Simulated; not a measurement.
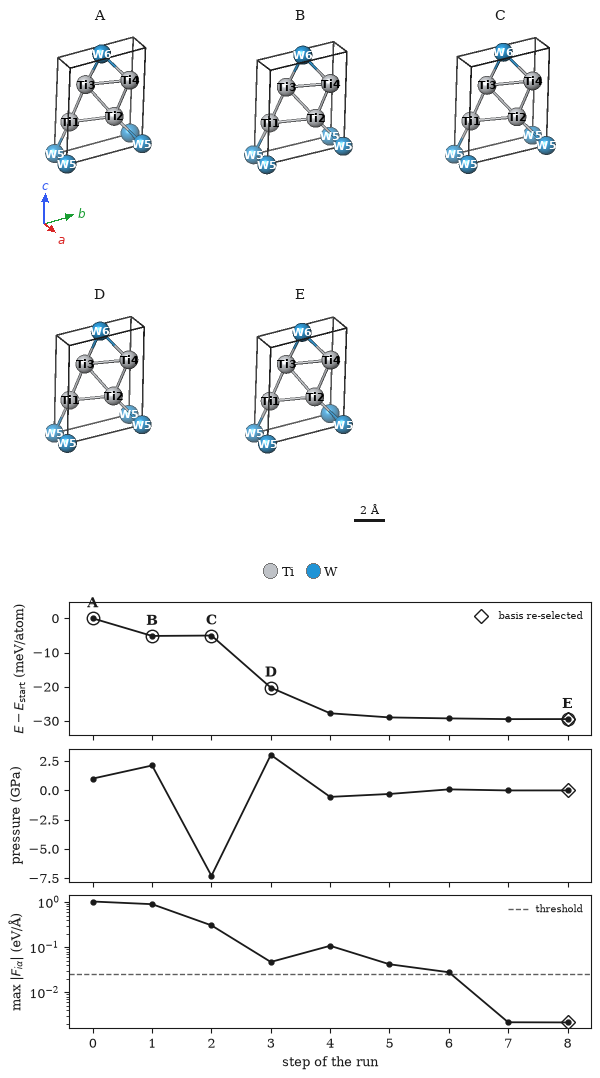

Frames of a relaxation of crystalline Ti₂W (a generated structure, set up in P1) (coarse preliminary run), marked on the history of the run. The picture is a ball-and-stick view of the cell of the calculation, seen slightly off an axis.

Theory: DFT PBE, scalar-relativistic, plane waves, PAW.

The input:
```yaml
crystal:
  lattice:
    - [1.5298483547, -2.3319528499, -5.11228e-05]
    - [4.721036142, 2.4226456335, 0.0828765274]
    - [1.6517034472, 0.0841981237, 6.8369787817]
  atoms:
    - { symbol: Ti, position: [0.170260367, 0.1615910862, 0.3177581602] }
    - { symbol: Ti, position: [0.6400841774, 0.6760332358, 0.3177041976] }
    - { symbol: Ti, position: [0.3195806592, 0.330913087, 0.6856371392] }
    - { symbol: Ti, position: [0.8599757507, 0.8280263736, 0.6848168811] }
    - { symbol: W, position: [0.0083592624, 0.0036787246, 0.006673981] }
    - { symbol: W, position: [0.5017397833, 0.4997574927, -0.0125903592] }
basis:
  ecutwfc: 420
kpoints:
  mp_grid: { grid: [8, 4, 4] }
hamiltonian:
  xc: pbe
scf:
  occupations: { method: gaussian, width: 0.2 }
  lower_state_search: "off"
output:
  forces: true
  stress: true
  eigenvalues: true
relax:
  adjacent_minimum: "off"
  f_tol: 0.025
  max_steps: 60
  cell: { stress_tol: 0.25 }
```

Run as
```bash
dft run input.yaml --threads 1 --pin off --max-ram 3072MiB --backend cpu --events-out ev --progress --plain --runs-dir out
```

Question: Describe the path.

Answer: Over 7 accepted moves (8 points after the start) the energy falls by 29.4 meV per atom. Largest force component: 1 eV/Å at the start, 0.0022 eV/Å at the end. Pressure: 1.01 GPa at the start and 0.00 GPa at the end. At 1 point the geometry stayed and the basis and grid were re-selected for the new cell (energy shift of less than 0.05 meV per atom at most each time). The largest moves relative to the cell, 0.18 Å, are those of Ti2 and Ti4. Ti2 goes roughly along [3 −1 0]. Largest moves by element: Ti 0.18 Å, W 0.09 Å. Cell: a 2.789 → 2.794 Å (+0.2 %), b 5.307 → 5.314 Å (+0.1 %), c 7.034 → 7.000 Å (−0.5 %), α 76.7° → 77.0°, β 83.2° → 84.5°, γ 83.9° → 81.2°. Volume −0.4 %. Some distances before and after: Ti2–Ti3 3.449 → 3.149 Å, Ti1–Ti4 3.444 → 3.150 Å, Ti2–W6 3.353 → 3.179 Å, Ti1–Ti2 2.963 → 2.807 Å. Within 0.06 Å the space group is P1 at the start and C2/m at the end; at a tighter tolerance small leftover displacements or strains of the cell lower it. From step 0 to 1: Ti2 moves most (0.20 Å), volume −1.4 %, energy −5.1 meV per atom. From step 1 to 2: Ti2 moves most (0.09 Å), volume +5.8 %, energy +0.1 meV per atom. From step 2 to 3: Ti3 moves most (0.05 Å), volume −6.4 %, energy −15.2 meV per atom. From step 3 to 8: Ti2 moves most (0.06 Å), volume +2.0 %, energy −9.2 meV per atom.

```csv
step,"E − E(0), meV/atom","largest force component, eV/Å","pressure, GPa","volume, Å³/atom",note
0,0.00,1.0295,1.01,16.713,
1,-5.14,0.8988,2.13,16.482,
2,-5.02,0.3052,-7.29,17.436,
3,-20.24,0.0473,3.03,16.324,
4,-27.74,0.1077,-0.55,16.683,
5,-28.95,0.0420,-0.30,16.668,
6,-29.24,0.0280,0.09,16.641,
7,-29.45,0.0022,0.00,16.646,
8,-29.44,0.0022,0.00,16.646,"same geometry, new basis"
```

Time and hardware: the PBE cell relaxation behind this (6 atoms in its input) took 5 min of wall time on one thread of Arm Neoverse V2, with a peak memory of 0.5 GiB. The host was shared with other jobs. The program was a development build.
